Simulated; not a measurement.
```xyz
6
charge 0, multiplicity 1
S    -0.3142    1.8655    0.4646
Al    0.1100    0.0782   -0.6907
S     0.2210   -1.9317    0.1200
Br    0.4600    0.3271   -2.8908
H    -0.4294    1.1910    1.6220
H    -0.0472   -1.5301    1.3749
```

Work out the structure from the coordinates.

It has 6 atoms: 1 aluminium, 1 bromine, 2 hydrogen and 2 sulfur (AlBrH2S2). Its SMILES string is `[SH][Al]([SH])[Br]`. The point group is C2v. All atoms lie on one plane. Coordination: 2 S bent; 1 Al trigonal planar.

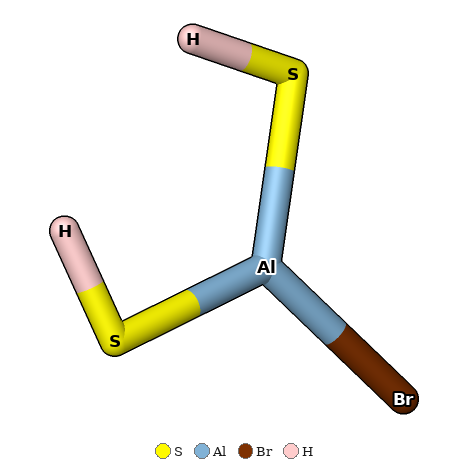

Figure made from data computed with an electronic-structure code.

Timing: the r2SCAN-D4/def2-TZVPP single point behind this (6 atoms in its input) took 7 s (wall time) on 2 threads of AMD EPYC 7R13. The host was shared, so the time is rough. The program was a development build.
